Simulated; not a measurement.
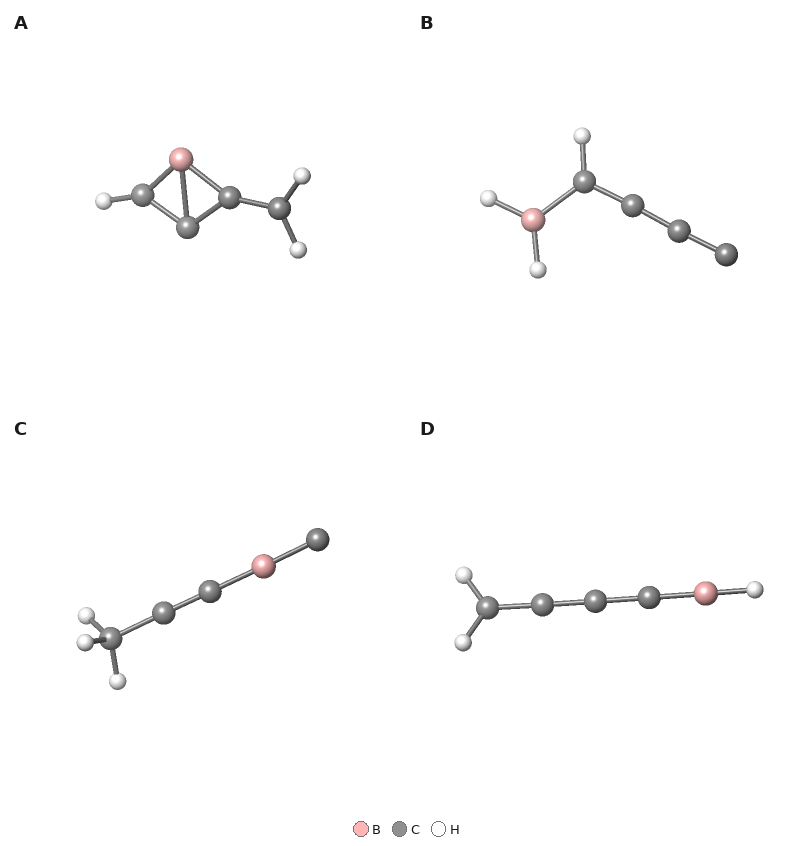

4 stationary structures of one formula. Geometries: PBE-D4/def2-SVP. Electronic energies: PBE-D4/def2-SVP, without zero-point energy. No frequency run is at hand to confirm each as a minimum. Each is one conformer, not always the lowest.

Which structure is the most stable?

Answer. A is lowest (Cs); D lies 4.5 kcal/mol above it, B lies 42.1 kcal/mol above it, C lies 86.9 kcal/mol above it.

Time and hardware: 4 timed runs behind this (inputs of 8 atoms) took 11 to 33 s of wall time each, on 2 threads of Arm Neoverse V1. The hosts were shared, so the times are rough. The program was a development build.
